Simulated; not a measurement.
## Simulated STM of Nb(100)-p(2x2)-In surface alloy

What would an STM show on Nb(100)-p(2x2)-In surface alloy at several biases?

Calculated with an electronic-structure code; plane-wave DFT, r2SCAN, built-in PAW, in the first sound run; inputs show where later runs differ.

## (1) The starting structure

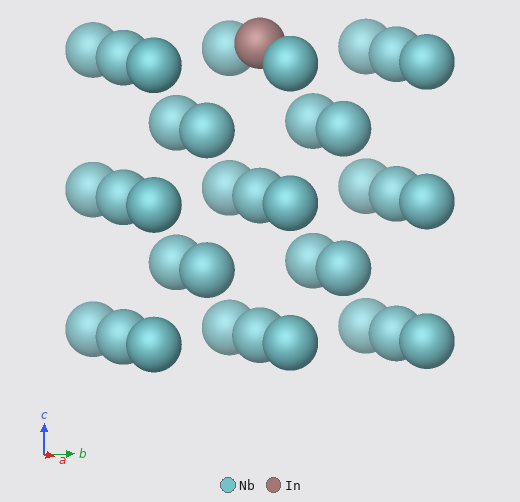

The cell as given, from the side, with the c axis up (niobium teal, indium brown). Some periodic images of atoms are drawn too.

The cell holds 20 atoms: 19 Nb and 1 In. Cell: a = 6.600 Å, b = 6.600 Å, c = 23.900 Å, α = 90.0°, β = 90.0°, γ = 90.0°. Vacuum lies along c.

## (2) Relaxing the slab

The structure is relaxed first, because levels and dipoles at a surface follow the positions of the outer atoms.

input.yaml

```yaml
crystal:
  lattice:
    - [6.6, 0.0, 0.0]
    - [0.0, 6.6, 0.0]
    - [0.0, 0.0, 23.9]
  atoms:
    - { symbol: Nb, position: [0.0, 0.0, 0.3556485356] }
    - { symbol: Nb, position: [0.0, 0.5, 0.3556485356] }
    - { symbol: Nb, position: [0.5, 0.0, 0.3556485356] }
    - { symbol: Nb, position: [0.5, 0.5, 0.3556485356] }
    - { symbol: Nb, position: [0.25, 0.25, 0.4246861925] }
    - { symbol: Nb, position: [0.25, 0.75, 0.4246861925] }
    - { symbol: Nb, position: [0.75, 0.25, 0.4246861925] }
    - { symbol: Nb, position: [0.75, 0.75, 0.4246861925] }
    - { symbol: Nb, position: [0.0, 0.0, 0.4937238494] }
    - { symbol: Nb, position: [0.0, 0.5, 0.4937238494] }
    - { symbol: Nb, position: [0.5, 0.0, 0.4937238494] }
    - { symbol: Nb, position: [0.5, 0.5, 0.4937238494] }
    - { symbol: Nb, position: [0.25, 0.25, 0.5627615063] }
    - { symbol: Nb, position: [0.25, 0.75, 0.5627615063] }
    - { symbol: Nb, position: [0.75, 0.25, 0.5627615063] }
    - { symbol: Nb, position: [0.75, 0.75, 0.5627615063] }
    - { symbol: Nb, position: [0.0, 0.0, 0.6317991632] }
    - { symbol: Nb, position: [0.0, 0.5, 0.6317991632] }
    - { symbol: Nb, position: [0.5, 0.0, 0.6317991632] }
    - { symbol: In, position: [0.5, 0.5, 0.6443514644] }
kpoints:
  mp_grid: { grid: [4, 4, 1] }
hamiltonian:
  xc: r2scan
scf:
  occupations: { method: fermi_dirac, width: 0.1 }
  convergence: { dr2_threshold: 1.0e-08 }
efield:
  axis: 3
  dipole_correction: true
  ramp_position: 0.97
  ramp_width: 0.06
relax:
  f_tol: 0.015
  max_steps: 90
  constraints: [{ sites: [0, 1, 2, 3, 4, 5, 6, 7] }]
output:
  write_potential: true
  write_density: true
  volumetric_format: npy
```

Command:

```sh
> dft run input.yaml --threads 4 --pin off --max-ram 12288MiB --backend cpu --events-out ev --progress --plain --runs-dir out
```

Numbers of over 12 decimals in the logs are rounded to 6 here.

The log of the run:

```text
Engine: dft, aarch64-unknown-linux-gnu
Pseudopotentials: kind: paw
Pseudopotential: Nb, paw, valence charge 13, recommended cutoff 500 eV (meta_gga), Nb.paw
Pseudopotential: In, paw, valence charge 13, recommended cutoff 500 eV (meta_gga), In.paw
Functional definition: r2SCAN
  parameter k0 = 0.174
  parameter k1 = 0.065
  parameter a1 = 4.9479
  exchange = r2scan_x(k0 = k0, k1 = k1, a1 = a1)
  correlation = r2scan_c
Crystal: 20 atoms, lattice volume = 1041.084 Å³
Basis set: ecut = 500 eV, 26295 PW (Γ), exchange–correlation on 200×200×720 points (64 copies of the dense FFT grid, shifted against one another)
Bands: 156, of which v1, the nominal top of the filled ones, is band 130 counted from 1 (129 counted from 0)
Symmetry: 8 space group operations
Space group: P4mm (ITA 99), of the structure as read, at distance tolerance 1.0e-4 Å
k-points: 6 of 16
Non-local potential: Nb, projectors of the file, l = 0: 3, l = 1: 2, l = 2: 2, l = 3: 1
Non-local potential: In, projectors of the file, l = 0: 2, l = 1: 2, l = 2: 2, l = 3: 2
PAW form: soft (Blöchl's): semilocal exchange-correlation on the pseudo side does not see the compensation charge
PAW frozen core: Nb, regenerated for the run's functional (the file was generated under x = pbe(κ = 0.804, μ = 0.219515), c = pbe(β = 0.066725))
PAW frozen core: In, regenerated for the run's functional (the file was generated under x = pbe(κ = 0.804, μ = 0.219515), c = pbe(β = 0.066725))
PAW one-centre angular grid: Nb, 590 points (default); XC on 160 Gauss nodes
PAW one-centre angular grid: In, 590 points (default); XC on 289 of its mesh's 2783 points in the sphere
Initial density: superposition of atomic densities (neutral atoms: chi_scale 0, normalization atom), corrected by the library's trained network
Initial wavefunctions: pseudopotential atomic-orbital guess
Functional: x = r2scan, c = r2scan; τ floored in thin density (d = 2e-4 eV/Å³)
SCF iter   1: F=—  HF=-92308.661958 eV  |F-HF|=—  |Δ(HF+E_count)|=         —  Δρ=1.17e-2  dr2=2.01e1  dr2_τ=4.27e-1  ethr=1.77e-3  p=0.024 e·Å  D=4.12e-3 V/Å  ΔV_dip=-0.10 eV  dr2_dipole=3.99e0  V_vac-E_F(+/−)=3.90/4.00 eV  ⟨swp⟩=9.7  Hψ=4577  notcnv=0
efield: sawtooth ramp at fractional position 0.9700 (set: `efield.ramp_position`, or a place that a band, a saddle search or an elastic batch's reference lends), width 0.0600; the density the first Hamiltonian is built on has a dipole p = 0.024 e·Å; the dipole correction subtracts the counter field D = 4.12e-3 V/Å, which shifts the + side's vacuum level by -0.10 eV against the − side's; the planar-averaged density in the ramp window peaks in size at 2.7e-5 e/Å³
preconditioner: auto → LDOS  [metal: Δε(μ)=0.086 eV  Ē_g=4.409 eV  σ=0.100 eV  W_gap=0.21  n_scr=180 (ndim 8)  ℏωp=12.0 eV  f_vac=0.559  D(μ)=20.80/eV (n_scr^D=110)  β→1.0]
SCF iter   2: F=—  HF=-92308.272235 eV  |F-HF|=—  |Δ(HF+E_count)|=   3.90e-1  Δρ=7.30e-3  dr2=7.72e0  dr2_τ=2.98e-1  ethr=1.77e-3  p=-0.068 e·Å  D=-1.18e-2 V/Å  ΔV_dip=0.28 eV  dr2_dipole=1.01e0  V_vac-E_F(+/−)=3.63/3.35 eV  ⟨swp⟩=3.3  Hψ=1608  notcnv=0
SCF iter   3: F=—  HF=-92308.117978 eV  |F-HF|=—  |Δ(HF+E_count)|=   1.54e-1  Δρ=1.44e-3  dr2=1.87e-1  dr2_τ=4.27e-3  ethr=1.77e-3  p=-0.022 e·Å  D=-3.74e-3 V/Å  ΔV_dip=0.09 eV  dr2_dipole=5.78e-2  V_vac-E_F(+/−)=3.73/3.64 eV  ⟨swp⟩=2.3  Hψ=1284  notcnv=0
SCF iter   4: F=—  HF=-92308.132812 eV  |F-HF|=—  |Δ(HF+E_count)|=   1.48e-2  Δρ=5.79e-4  dr2=1.23e-2  dr2_τ=5.35e-4  ethr=7.20e-5  p=-0.029 e·Å  D=-5.04e-3 V/Å  ΔV_dip=0.12 eV  dr2_dipole=4.20e-4  V_vac-E_F(+/−)=3.75/3.63 eV  ⟨swp⟩=1.8  Hψ=1012  notcnv=0
SCF iter   5: F=—  HF=-92308.132271 eV  |F-HF|=—  |Δ(HF+E_count)|=   5.40e-4  Δρ=1.50e-4  dr2=1.52e-3  dr2_τ=6.02e-5  ethr=4.72e-6  p=-0.024 e·Å  D=-4.15e-3 V/Å  ΔV_dip=0.10 eV  dr2_dipole=6.22e-4  V_vac-E_F(+/−)=3.75/3.65 eV  ⟨swp⟩=2.2  Hψ=1257  notcnv=0
SCF iter   6: F=—  HF=-92308.132457 eV  |F-HF|=—  |Δ(HF+E_count)|=   1.86e-4  Δρ=8.80e-5  dr2=5.07e-4  dr2_τ=1.64e-5  ethr=5.86e-7  p=-0.020 e·Å  D=-3.53e-3 V/Å  ΔV_dip=0.08 eV  dr2_dipole=2.15e-4  V_vac-E_F(+/−)=3.75/3.67 eV  ⟨swp⟩=2.0  Hψ=1324  notcnv=0
SCF iter   7: F=—  HF=-92308.132436 eV  |F-HF|=—  |Δ(HF+E_count)|=   2.06e-5  Δρ=2.41e-5  dr2=2.82e-5  dr2_τ=1.26e-6  ethr=1.95e-7  p=-0.017 e·Å  D=-2.99e-3 V/Å  ΔV_dip=0.07 eV  dr2_dipole=1.62e-7  V_vac-E_F(+/−)=3.75/3.68 eV  ⟨swp⟩=2.0  Hψ=1263  notcnv=0
SCF iter   8: F=—  HF=-92308.132443 eV  |F-HF|=—  |Δ(HF+E_count)|=   7.03e-6  Δρ=1.16e-5  dr2=2.84e-6  dr2_τ=3.59e-7  ethr=1.09e-8  p=-0.016 e·Å  D=-2.78e-3 V/Å  ΔV_dip=0.07 eV  dr2_dipole=8.31e-7  V_vac-E_F(+/−)=3.75/3.69 eV  ⟨swp⟩=2.3  Hψ=1350  notcnv=0
SCF iter   9: F=—  HF=-92308.130714 eV  |F-HF|=—  |Δ(HF+E_count)|=   1.73e-3  Δρ=4.63e-6  dr2=1.09e-6  dr2_τ=6.30e-8  ethr=1.09e-9  p=-0.015 e·Å  D=-2.68e-3 V/Å  ΔV_dip=0.06 eV  dr2_dipole=1.12e-7  V_vac-E_F(+/−)=3.75/3.69 eV  ⟨swp⟩=3.0  Hψ=1800  notcnv=0
SCF iter  10: F=—  HF=-92308.130714 eV  |F-HF|=—  |Δ(HF+E_count)|=   8.63e-9  Δρ=1.56e-6  dr2=1.60e-7  dr2_τ=5.44e-9  ethr=4.20e-10  p=-0.015 e·Å  D=-2.66e-3 V/Å  ΔV_dip=0.06 eV  dr2_dipole=3.47e-8  V_vac-E_F(+/−)=3.75/3.69 eV  ⟨swp⟩=2.0  Hψ=1256  notcnv=0
SCF iter  11: F=—  HF=-92308.130714 eV  |F-HF|=—  |Δ(HF+E_count)|=   1.89e-8  Δρ=6.34e-7  dr2=1.32e-8  dr2_τ=3.44e-10  ethr=6.15e-11  p=-0.015 e·Å  D=-2.65e-3 V/Å  ΔV_dip=0.06 eV  dr2_dipole=2.63e-9  V_vac-E_F(+/−)=3.75/3.69 eV  ⟨swp⟩=2.0  Hψ=1304  notcnv=0
SCF iter  12: F=-92308.130714 eV  HF=-92308.130714 eV  |F-HF|=2.92e-9  |Δ(HF+E_count)|=   6.84e-9  Δρ=3.00e-7  dr2=3.79e-9  dr2_τ=1.46e-10  ethr=3.85e-12  p=-0.015 e·Å  D=-2.65e-3 V/Å  ΔV_dip=0.06 eV  dr2_dipole=8.34e-10  V_vac-E_F(+/−)=3.75/3.69 eV  ⟨swp⟩=9.8  Hψ=6413  notcnv=0
SCF 1 converged in 12 iterations: F = -92308.130714 eV  dr2 = 3.79e-9
  greatest PAW one-centre occupation: 1.000 electrons in one spin orbital (limit 2), on the Nb atom at site 7 (counted from 0), in its partial waves of l = 0
relax step   1: F+E_penalty+E_count = -92308.13071411 eV  Δ(F+E_penalty+E_count) = +0.000e0 eV  max|allowed force component| = 2.243e0 eV/Å  Δτ_max = 0.0000 Å  (12 SCF iters, accepted)
Initial density: handed on by an earlier stage of this run
Initial wavefunctions: those handed on with the density
iter 1 solved again at ethr=1.34e-3 eV; its pass at ethr=3.10e-3 eV (dr2=3.48e0 eV) is discarded
SCF iter   1: F=—  HF=-92307.152465 eV  |F-HF|=—  |Δ(HF+E_count)|=         —  Δρ=9.10e-3  dr2=3.97e0  dr2_τ=7.19e0  ethr=1.34e-3  p=-0.015 e·Å  D=-2.65e-3 V/Å  ΔV_dip=0.06 eV  dr2_dipole=5.06e-1  V_vac-E_F(+/−)=3.78/3.72 eV  ⟨swp⟩=1.2  Hψ=3474  notcnv=0
[...]
SCF iter   5: F=—  HF=-92308.888051 eV  |F-HF|=—  |Δ(HF+E_count)|=   3.34e-8  Δρ=1.77e-6  dr2=4.44e-8  dr2_τ=4.23e-9  ethr=3.59e-10  p=-0.016 e·Å  D=-2.79e-3 V/Å  ΔV_dip=0.07 eV  dr2_dipole=5.78e-10  V_vac-E_F(+/−)=3.77/3.70 eV  ⟨swp⟩=2.3  Hψ=1556  notcnv=0
SCF iter   6: F=—  HF=-92308.888051 eV  |F-HF|=—  |Δ(HF+E_count)|=   3.32e-8  Δρ=6.95e-7  dr2=1.16e-8  dr2_τ=9.43e-10  ethr=3.85e-12  p=-0.016 e·Å  D=-2.79e-3 V/Å  ΔV_dip=0.07 eV  dr2_dipole=7.85e-10  V_vac-E_F(+/−)=3.77/3.70 eV  ⟨swp⟩=10.3  Hψ=6737  notcnv=0
SCF iter   7: F=-92308.888051 eV  HF=-92308.888051 eV  |F-HF|=2.47e-10  |Δ(HF+E_count)|=   5.97e-9  Δρ=2.24e-7  dr2=9.52e-10  dr2_τ=6.95e-11  ethr=3.85e-12  p=-0.016 e·Å  D=-2.79e-3 V/Å  ΔV_dip=0.07 eV  dr2_dipole=1.87e-10  V_vac-E_F(+/−)=3.77/3.70 eV  ⟨swp⟩=9.2  Hψ=6169  notcnv=0
SCF 7 converged in 7 iterations: F = -92308.888051 eV  dr2 = 9.52e-10
relax step   7: F+E_penalty+E_count = -92308.88805056 eV  Δ(F+E_penalty+E_count) = -4.590e-5 eV  max|allowed force component| = 8.537e-4 eV/Å  Δτ_max = 0.0025 Å  (7 SCF iters, accepted)
NSCF: frozen V_eff on 6 k-points
the search or the solves at the SCF's close seem to have found levels that the self-consistency loop had missed (the run counts 1). By its estimate they hold under 1e-12 electrons; where the run keeps them, the occupations were computed again with them
iter 1 solved again at ethr=1.00e-12 eV; its pass at ethr=3.10e-3 eV (dr2=1.07e-9 eV) is discarded
SCF iter   1: F=—  HF=-92308.888051 eV  |F-HF|=—  |Δ(HF+E_count)|=         —  Δρ=2.24e-7  dr2=9.52e-10  dr2_τ=6.95e-11  ethr=1.00e-12  p=-0.016 e·Å  D=-2.79e-3 V/Å  ΔV_dip=0.07 eV  dr2_dipole=1.87e-10  V_vac-E_F(+/−)=3.77/3.70 eV  ⟨swp⟩=2.0  Hψ=4435  notcnv=0
efield: sawtooth ramp at fractional position 0.9700 (kept from the solve that this one continues, or follows in the run), width 0.0600; the density the first Hamiltonian is built on has a dipole p = -0.016 e·Å; the dipole correction subtracts the counter field D = -2.79e-3 V/Å, which shifts the + side's vacuum level by +0.07 eV against the − side's; the planar-averaged density in the ramp window peaks in size at 8.7e-7 e/Å³
preconditioner: auto → LDOS  [metal: Δε(μ)=0.005 eV  Ē_g=4.368 eV  σ=0.100 eV  W_gap=0.01  n_scr=180 (ndim 8)  ℏωp=12.0 eV  f_vac=0.561  D(μ)=21.95/eV (n_scr^D=122)  β→1.0]
SCF iter   2: F=-92308.888051 eV  HF=-92308.888051 eV  |F-HF|=3.64e-10  |Δ(HF+E_count)|=   1.19e-9  Δρ=1.32e-7  dr2=4.57e-10  dr2_τ=3.65e-11  ethr=1.00e-12  p=-0.016 e·Å  D=-2.79e-3 V/Å  ΔV_dip=0.07 eV  dr2_dipole=1.39e-11  V_vac-E_F(+/−)=3.77/3.70 eV  ⟨swp⟩=8.2  Hψ=5512  notcnv=0
SCF 8 converged in 2 iterations: F = -92308.888051 eV  dr2 = 4.57e-10
NSCF: frozen V_eff on 6 k-points
the band table was solved once a step of the walk had ended and its energy, with any forces and stress, was formed, with the checks that follow a solve (3752 applications of the Hamiltonian). They found nothing against the state; the energy, forces and stress were not computed again (output.eigenvalues in the input reference)
WARN: The output density's exchange-correlation potential varies sharply where the density is thin. Do not read a vacuum level from v_tot or v_xc, or from such a field of the output density. On a cell that repeats whose density bears no net charge and no dipole along the vacuum's axis use v_es (v_loc + v_h of the components); under efield.dipole_correction with no amplitude use v_es + v_field, which holds any externa [...]
SCF converged after 2 iterations
Free energy (F): -92308.888051 eV
Harris-Foulkes:  -92308.888051 eV  (|F-HF|=3.64e-10)
Internal energy: -92308.155470 eV  (E = F + TS)
E sigma→0 (E₀):  -92308.521760 eV
Entropy (-TS):   -0.732581 eV (-36.629 meV/atom)
Fermi energy:    3.851548 eV
Dipole field:    D = -0.002792 V/Å  (p = -0.016061 e·Å, saw-weighted, corrected)
Work function:   Φ+ = 3.7671 eV   Φ− = 3.7003 eV
Levels:          The Fermi level and band energies are counted from a zero that moves with the ramp; work functions are not
--- Per-component energies (eV) ---
  E_band       = -5082.823865
  E_kinetic    = 7699.551778
  E_local      = -258446.764650  (includes V_loc(G=0)·N_el)
  E_nonlocal   = 2647.415398
  E_hartree    = 124837.332460
  E_xc         = -3405.121170
  E_vxc        = -4577.946326  (∫ρ·V_xc dr)
  E_paw        = -62899.711204  (= ΣΔE_a)
  E_vpaw       = -2370.262164  (= ΣTr[D̂ρ^β])
  E_aug_tail   = 0.000085  (compensation charges beyond the density's cutoff)
  E_vtau       = 290.644640  (kinetic-family band-sum trace: ∫τ·v_τ [+ j·A + Jᵃ·Aᵃ] dr)
  E_efield     = 0.000022  (sawtooth field / dipole correction)
  E_vefield    = -0.125641  (∫n·V_field dr)
  E_ewald      = 97261.832448
  E_core_change = -2.690638  (= ΣΔE_core)
  E_smearing   = -0.732581  (= −TS)
  E_closure    = 0.000000  (closes the sum)
  Σ components = -92308.888051   (vs F -92308.888051, Δ=0.00e0)
--- Forces (eV/Å), atoms counted from 1 ---
  atom   1  Nb    -0.00000000     0.00000000     1.27560877
  atom   2  Nb     0.00000000     0.00000000     1.29999515
  atom   3  Nb    -0.00000000     0.00000000     1.29999515
  atom   4  Nb    -0.00000000     0.00000000     1.15009320
  atom   5  Nb     0.05609987     0.05609987    -1.25703834
  atom   6  Nb     0.05609987    -0.05609987    -1.25703834
  atom   7  Nb    -0.05609987     0.05609987    -1.25703834
  atom   8  Nb    -0.05609987    -0.05609987    -1.25703834
  atom   9  Nb    -0.00000000     0.00000000    -0.00007320
  atom  10  Nb    -0.00000000     0.00000000     0.00076834
  atom  11  Nb    -0.00000000     0.00000000     0.00076834
  atom  12  Nb    -0.00000000     0.00000000     0.00086121
  atom  13  Nb    -0.00020236    -0.00020236     0.00046170
  atom  14  Nb    -0.00020236     0.00020236     0.00046170
  atom  15  Nb     0.00020236    -0.00020236     0.00046170
  atom  16  Nb     0.00020236     0.00020236     0.00046170
  atom  17  Nb     0.00000000     0.00000000     0.00025688
  atom  18  Nb     0.00000000     0.00000000    -0.00071417
  atom  19  Nb    -0.00000000     0.00000000    -0.00071417
  atom  20  In     0.00000000     0.00000000    -0.00050924
  max |Σ_I F_I| component: 2.97e-5 eV/Å
--- Band table (eV; the first three rows and the last of 6) ---
  k-point 0: bands = [... 126 lower, 3.9418, 4.0315, 4.0315, 4.1041, 4.1041, 4.1964, 4.1964, 4.3927, ... 22 higher]
  k-point 1: bands = [... 126 lower, 3.7398, 3.7780, 3.8652, 3.9527, 4.0181, 4.0372, 4.1499, 4.3074, ... 22 higher]
  k-point 2: bands = [... 126 lower, 3.5734, 3.6797, 3.7266, 3.7844, 3.8488, 3.8543, 3.9423, 4.1103, ... 22 higher]
  k-point 5: bands = [... 126 lower, 3.0005, 3.0402, 3.0719, 3.1156, 3.1156, 3.1528, 3.9172, 4.1887, ... 22 higher]
--- Relaxed structure (7 steps of the walk, 6 accepted, 0 SCFs on fresh bases) ---
  F+E_penalty+E_count = -92308.88805056 eV   max|allowed force component| = 8.537e-4 eV/Å
  atoms:
    - { symbol: Nb, position: [0.0, 0.0, 0.3556485356] }
    - { symbol: Nb, position: [0.0, 0.5, 0.3556485356] }
    - { symbol: Nb, position: [0.5, 0.0, 0.3556485356] }
    - { symbol: Nb, position: [0.5, 0.5, 0.3556485356] }
    - { symbol: Nb, position: [0.25, 0.25, 0.424686] }
    - { symbol: Nb, position: [0.25, 0.750000, 0.424686] }
    - { symbol: Nb, position: [0.750000, 0.25, 0.424686] }
    - { symbol: Nb, position: [0.750000, 0.750000, 0.424686] }
    - { symbol: Nb, position: [0, 0.0, 0.489991] }
    - { symbol: Nb, position: [0, 0.5, 0.493880] }
    - { symbol: Nb, position: [0.5, 0.0, 0.493880] }
    - { symbol: Nb, position: [0.5, 0.5, 0.491626] }
    - { symbol: Nb, position: [0.250066, 0.250066, 0.563819] }
    - { symbol: Nb, position: [0.250066, 0.749934, 0.563819] }
    - { symbol: Nb, position: [0.749934, 0.250066, 0.563819] }
    - { symbol: Nb, position: [0.749934, 0.749934, 0.563819] }
    - { symbol: Nb, position: [0, 0.0, 0.617120] }
    - { symbol: Nb, position: [0, 0.5, 0.626038] }
    - { symbol: Nb, position: [0.5, 0.0, 0.626038] }
    - { symbol: In, position: [0.5, 0.5, 0.639901] }
```

Elapsed: 6 min, on 4 threads of Arm Neoverse V2, shared host; peak memory 5.5 GiB; 24 min of CPU time.

Relaxation path:

```csv
step,energy less that of the first step (eV),largest force component (eV/Å)
1,0.0000,2.2428
2,-0.6752,0.7049
3,-0.7383,0.3946
4,-0.7570,0.0415
5,-0.7573,0.0202
6,-0.7572,0.0407
7,-0.7573,0.0009
```

Relaxation step 6 was tried and not accepted.

Forces are held to the 8 operations that the run works with; a distortion that breaks them can't arise in this run.

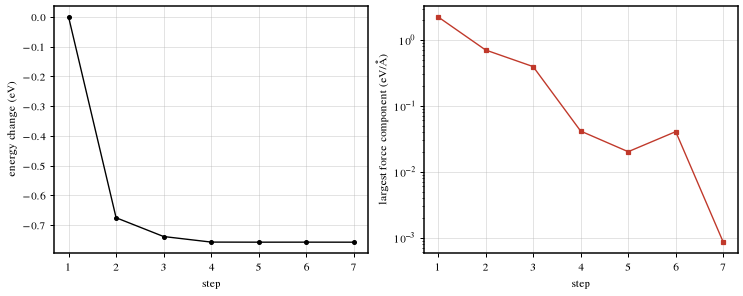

Energy and largest force along the relaxation.

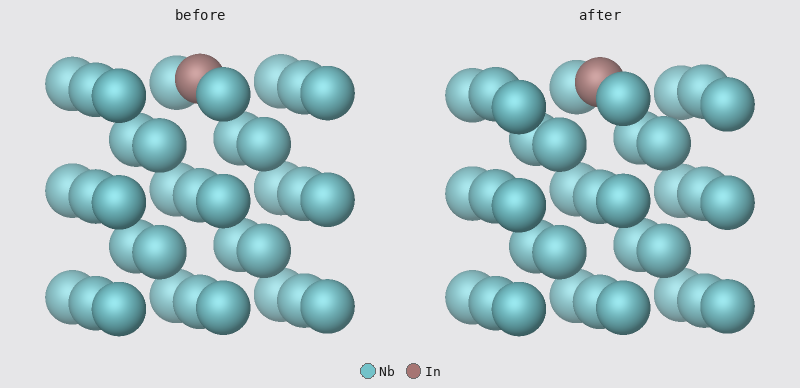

The structure before and after the relaxation, drawn at the same scale.

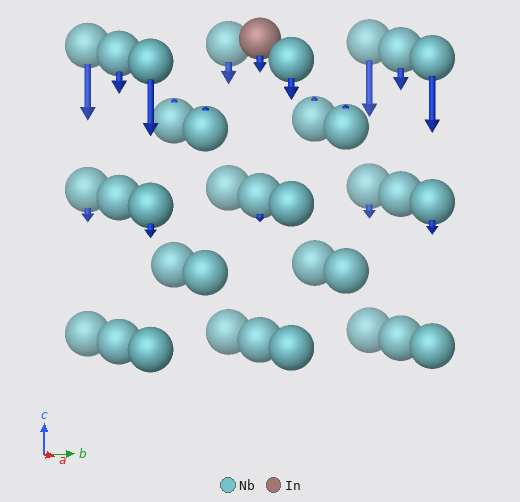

Displacements in the relaxation, exaggerated; the longest in the cell stands for 0.35 Å. Some periodic images of atoms are drawn too.

The atoms that moved most (Å):

```csv
atom,dx,dy,dz,length
Nb17,0.000,0.000,-0.351,0.351
Nb18,0.000,0.000,-0.138,0.138
Nb19,0.000,0.000,-0.138,0.138
In20,0.000,0.000,-0.106,0.106
Nb9,0.000,0.000,-0.089,0.089
Nb12,0.000,0.000,-0.050,0.050
Nb13,0.000,0.000,0.025,0.025
Nb14,0.000,0.000,0.025,0.025
```

Numbers from this step:

```yaml
energy_at_zero_smearing: -92308.5218 eV
work_function_upper_face: 3.767 eV
work_function_lower_face: 3.700 eV
dipole_along_the_normal: -0.01606 e·Å
step_between_the_vacuum_levels: 0.06672 eV
```

The relaxation took 7 steps and lowered the energy by 0.76 eV; the largest force on the free atoms ends at 8.5e-4 eV/Å.

The work function of the upper face is 3.77 eV.

(Part 1 of 3 ends here.)

[Logs are printed without paths, hosts, clocks, repeated set-up lines and the standing remarks that a program may print on its own settings, such as how far it seeks lower states.]

[Hosts, paths, dates, database ids (printed as entryN), source tags and the programs' standing remarks are cut or masked in the printed files.]
